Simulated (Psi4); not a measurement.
## AlF$_{4}$ (charge −1): property calculation

The run: property calculation of AlF$_{4}$, charge −1, SMILES [F][Al-]([F])([F])[F]. Method and program: wB97X-D/cc-pV(D+d)Z, RKS (Psi4 1.11).

The geometry comes from this level: PBE0-D4/def2-TZVPD.

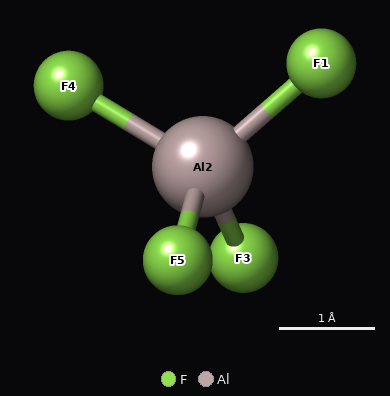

The input geometry (ball-and-stick view, seen at a tilt; atoms are numbered from 1 in the order of the input). Sticks mark near contacts. Bond lengths as drawn: Al–F 1.69 Å.

**The input (job.dat)**
```
memory 1600 MB

molecule system {
  -1 1
  F     -0.101500    -0.294000     1.660000
  Al     0.000000     0.000000     0.000000
  F     -1.343000     0.895800    -0.496200
  F      0.034500    -1.469900    -0.831000
  F      1.409900     0.868100    -0.332800
  symmetry c1
}

set {
  basis cc-pV(D+d)Z
  puream true
  scf_type pk
  dft_radial_points 99
  dft_spherical_points 590
}

e_tot, wfn = energy("wb97x-d", return_wfn=True)
oeprop(wfn, "DIPOLE", "QUADRUPOLE", "MULLIKEN_CHARGES", "LOWDIN_CHARGES", title="WB97X-D")
```

Run on 1 thread of AMD EPYC (Zen 5), 16 GiB of memory available, shared host.

Run as:
```bash
psi4 -n 1 job.dat job.out
```

**What the program printed**
```
Psi4 1.11 release

   => Loading Basis Set <=

    Name: CC-PV(D+D)Z
    Role: ORBITAL
    Keyword: BASIS

   => WB97X-D: Empirical Dispersion <=

    Chai and Head-Gordon Dispersion Correction

        s6 =       1.000000

         ---------------------------------------------------------
                                   SCF
                              RKS Reference
                        1 Threads,   1525 MiB Core
         ---------------------------------------------------------

  ==> Geometry <==

    Molecular point group: c1
    Full point group: C1

    Geometry (in Angstrom), charge = -1, multiplicity = 1:

       Center              X                  Y                   Z               Mass
    ------------   -----------------  -----------------  -----------------  -----------------
         F           -0.101481550497    -0.294000000000     1.660000000000    18.998403162730
         AL           0.000018449503     0.000000000000     0.000000000000    26.981538530000
         F           -1.342981550497     0.895800000000    -0.496200000000    18.998403162730
         F            0.034518449503    -1.469900000000    -0.831000000000    18.998403162730
         F            1.409918449503     0.868100000000    -0.332800000000    18.998403162730

  Running in c1 symmetry.

  Rotational constants: A =      0.11666  B =      0.11666  C =      0.11666 [cm^-1]
  Rotational constants: A =   3497.37783  B =   3497.33105  C =   3497.28129 [MHz]
  Nuclear repulsion =  239.890506033856099

  Charge       = -1
  Multiplicity = 1
  Electrons    = 50
  Nalpha       = 25
  Nbeta        = 25

  ==> Algorithm <==

  SCF Algorithm Type is PK.
  DIIS enabled.
  MOM disabled.
  Fractional occupation disabled.
  Guess Type is SAD.
  Energy threshold   = 1.00e-06
  Density threshold  = 1.00e-06
  Integral threshold = 1.00e-12

  ==> Primary Basis <==

  Basis Set: CC-PV(D+D)Z
    Blend: CC-PV(D+D)Z
    Number of shells: 33
    Number of basis functions: 79
    Number of Cartesian functions: 85
    Spherical Harmonics?: true
    Max angular momentum: 2

  ==> DFT Potential <==

   => LibXC <=

    Version 7.1.2

   => Composite Functional: WB97X-D <=

    wB97X-D Hyb-GGA Exchange-Correlation Functional

    Deriv               =              1
    GGA                 =           TRUE
    Meta                =          FALSE

    Exchange Hybrid     =           TRUE
    MP2 Hybrid          =          FALSE

   => Exchange-Correlation Functionals <=

    1.0000   wB97X-D range-separated functional

   => Exact (HF) Exchange <=

    0.7780            HF,LR [omega = 0.2000]
    0.2220               HF

   => LibXC Density Thresholds  <==

    XC_HYB_GGA_XC_WB97X_D:  1.00E-14

   => Molecular Quadrature <=

    Radial Scheme          =       TREUTLER
    Pruning Scheme         =           NONE
    Nuclear Scheme         =       TREUTLER

    Blocking Scheme        =         OCTREE
    BS radius alpha        =              1
    Pruning alpha          =              1
    Radial Points          =             99
    Spherical Points       =            590
    Total Points           =         281684
    Total Blocks           =           2116
    Max Points             =            256
    Max Functions          =             79
    Weights Tolerance      =       1.00E-15

  ==> Integral Setup <==

  Using in-core PK algorithm.
   Calculation information:
      Number of atoms:                   5
      Number of AO shells:              33
      Number of primitives:            139
      Number of atomic orbitals:        85
      Number of basis functions:        79

      Integral cutoff                 1.00e-12
      Number of threads:                 1

  Performing in-core PK
  Using 14983140 doubles for integral storage.
  We computed 143477 shell quartets total.
  Whereas there are 157641 unique shell quartets.

  Computing range-separated integrals for PK
  We computed 143477 wK shell quartets total.
  Whereas there are 157641 wK unique shell quartets.

  ==> DiskJK: Disk-Based J/K Matrices <==

    J tasked:                  Yes
    K tasked:                  Yes
    wK tasked:                 Yes
    Omega:               2.000E-01
    Memory [MiB]:              687
    Schwarz Cutoff:          1E-12

  Cached 100.0% of DFT collocation blocks in 0.447 [GiB].

  Minimum eigenvalue in the overlap matrix is 4.0682738528E-02.
  Reciprocal condition number of the overlap matrix is 1.4189427332E-02.
    Using symmetric orthogonalization.

  ==> Pre-Iterations <==

  SCF Guess: Superposition of Atomic Densities via on-the-fly atomic UHF (no occupation information).

   -------------------------
    Irrep   Nso     Nmo
   -------------------------
     A         79      79
   -------------------------
    Total      79      79
   -------------------------

  ==> Iterations <==

                        Total Energy        Delta E     RMS |[F,P]|

   @RKS iter SAD:  -640.55442001461233   -6.40554e+02   0.00000e+00
   @RKS iter   1:  -641.86680024384793   -1.31238e+00   1.07900e-02 ADIIS/DIIS
   @RKS iter   2:  -641.82621400489404    4.05862e-02   1.21246e-02 ADIIS/DIIS
   @RKS iter   3:  -642.09533531226691   -2.69121e-01   1.76162e-04 ADIIS/DIIS
   @RKS iter   4:  -642.09542180844255   -8.64962e-05   6.20307e-05 DIIS
   @RKS iter   5:  -642.09543021420802   -8.40577e-06   7.57056e-06 DIIS
   @RKS iter   6:  -642.09543045212092   -2.37913e-07   8.16852e-07 DIIS
  Energy and wave function converged.

  ==> Post-Iterations <==

   Electrons on quadrature grid:
      Ntotal   =   50.0000039077 ; deviation = 3.908e-06

    Orbital Energies [Eh]
    ---------------------

    Doubly Occupied:

       1A    -55.999831     2A    -24.565679     3A    -24.565674
       4A    -24.565665     5A    -24.565659     6A     -4.050587
       7A     -2.590586     8A     -2.590586     9A     -2.590586
      10A     -1.035607    11A     -1.018546    12A     -1.018544
      13A     -1.018539    14A     -0.363655    15A     -0.313046
      16A     -0.313044    17A     -0.313041    18A     -0.279986
      19A     -0.279986    20A     -0.273021    21A     -0.273020
      22A     -0.273020    23A     -0.247374    24A     -0.247373
      25A     -0.247371

    Virtual:

      26A      0.313338    27A      0.360614    28A      0.360616
      29A      0.360617    30A      0.584750    31A      0.584757
      32A      0.584762    33A      0.594334    34A      0.708673
      35A      0.708684    36A      0.860130    37A      0.860136
      38A      0.860159    39A      1.513551    40A      1.513553
      41A      1.513559    42A      1.547509    43A      1.547512
      44A      1.547516    45A      1.616771    46A      1.651843
      47A      1.651849    48A      1.651850    49A      1.702729
      50A      1.702731    51A      2.296246    52A      2.296260
      53A      2.296269    54A      2.436865    55A      2.436874
      56A      2.617461    57A      2.718670    58A      2.718674
      59A      2.718700    60A      3.864655    61A      3.864656
      62A      3.864658    63A      3.890772    64A      3.890773
      65A      3.893002    66A      3.893005    67A      3.893008
      68A      3.899377    69A      3.899378    70A      3.899381
      71A      3.962781    72A      3.962789    73A      3.962793
      74A      4.047865    75A      4.075661    76A      4.075665
      77A      4.124494    78A      4.124497    79A      4.124528

    Final Occupation by Irrep:
              A
    DOCC [    25 ]
    NA   [    25 ]
    NB   [    25 ]

  @RKS Final Energy:  -642.09543045212092

   => Energetics <=

    Nuclear Repulsion Energy =            239.8905060338560986
    One-Electron Energy =               -1386.8774909391336223
    Two-Electron Energy =                 548.5087706541982016
    DFT Exchange-Correlation Energy =     -43.6160979830088351
    Empirical Dispersion Energy =          -0.0011182180328122
    VV10 Nonlocal Energy =                  0.0000000000000000
    Total Energy =                       -642.0954304521209224

Computation Completed

Properties will be evaluated at   0.000000,   0.000000,   0.000000 [a0]

Properties computed using the SCF density matrix

 Multipole Moments:

 ------------------------------------------------------------------------------------
     Multipole            Electronic (a.u.)      Nuclear  (a.u.)        Total (a.u.)
 ------------------------------------------------------------------------------------

 L = 1.  Multiply by 2.5417464519 to convert [e a0] to [Debye]
 Dipole X            :          0.0000868            0.0000076            0.0000944
 Dipole Y            :         -0.0000043            0.0000000           -0.0000043
 Dipole Z            :          0.0000094           -0.0000000            0.0000094
 Magnitude           :                                                    0.0000950

 ------------------------------------------------------------------------------------

	total time  =          8 seconds =       0.13 minutes

Properties will be evaluated at   0.000000,   0.000000,   0.000000 [a0]

Properties computed using the WB97X-D density matrix

 Multipole Moments:

 ------------------------------------------------------------------------------------
     Multipole            Electronic (a.u.)      Nuclear  (a.u.)        Total (a.u.)
 ------------------------------------------------------------------------------------

 L = 1.  Multiply by 2.5417464519 to convert [e a0] to [Debye]
 Dipole X            :          0.0000868            0.0000076            0.0000944
 Dipole Y            :         -0.0000043            0.0000000           -0.0000043
 Dipole Z            :          0.0000094           -0.0000000            0.0000094
 Magnitude           :                                                    0.0000950

 L = 2.  Multiply by 1.3450342976 to convert [e a0^2] to [Debye ang]
 Quadrupole XX       :       -150.7853036          122.2255345          -28.5597691
 Quadrupole XY       :         -0.0000660            0.0001363            0.0000703
 Quadrupole XZ       :         -0.0008078            0.0007193           -0.0000885
 Quadrupole YY       :       -150.7900258          122.2299618          -28.5600640
 Quadrupole YZ       :         -0.0015412            0.0015189           -0.0000223
 Quadrupole ZZ       :       -150.7912442          122.2310552          -28.5601890
 Traceless XX        :          0.0035543           -0.0033160            0.0002383
 Traceless YY        :         -0.0011679            0.0011113           -0.0000566
 Traceless ZZ        :         -0.0023864            0.0022047           -0.0001817

 ------------------------------------------------------------------------------------
  Mulliken Charges: (a.u.)
   Center  Symbol    Alpha    Beta     Spin     Total
       1     F     4.74426  4.74426  0.00000 -0.48851
       2    AL     6.02299  6.02299  0.00000  0.95402
       3     F     4.74426  4.74426  0.00000 -0.48852
       4     F     4.74425  4.74425  0.00000 -0.48850
       5     F     4.74425  4.74425  0.00000 -0.48849

   Total alpha = 25.00000, Total beta = 25.00000, Total charge = -1.00000

  Lowdin Charges: (a.u.)
   Center  Symbol    Alpha    Beta     Spin     Total
       1     F     4.61343  4.61343  0.00000 -0.22685
       2    AL     6.54632  6.54632  0.00000 -0.09263
       3     F     4.61343  4.61343  0.00000 -0.22685
       4     F     4.61342  4.61342  0.00000 -0.22685
       5     F     4.61341  4.61341  0.00000 -0.22682

  Total alpha = 25.00000, Total beta = 25.00000, Total charge = -1.00000

    Psi4 run time: 0:00:08.56
```

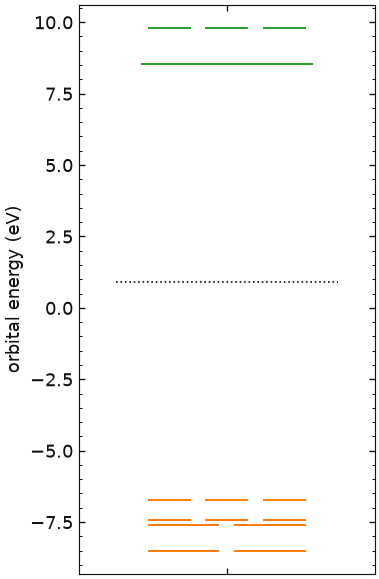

Orbital energies near the frontier; the dotted line parts filled from empty levels, and levels within 0.02 eV of each other stand side by side. Highest filled −6.73 eV, lowest empty 8.53 eV, 15.26 eV apart.

**Key numbers**

| quantity | value |
| --- | --- |
| outcome | converged |
| total energy | −642.095430 hartree |
| dispersion energy | −0.001118 hartree |
| basis functions | 79 |
| HOMO | −6.73 eV |
| LUMO | 8.53 eV |
| wall time | 9.6 s |
| peak memory | 0.88 GiB |
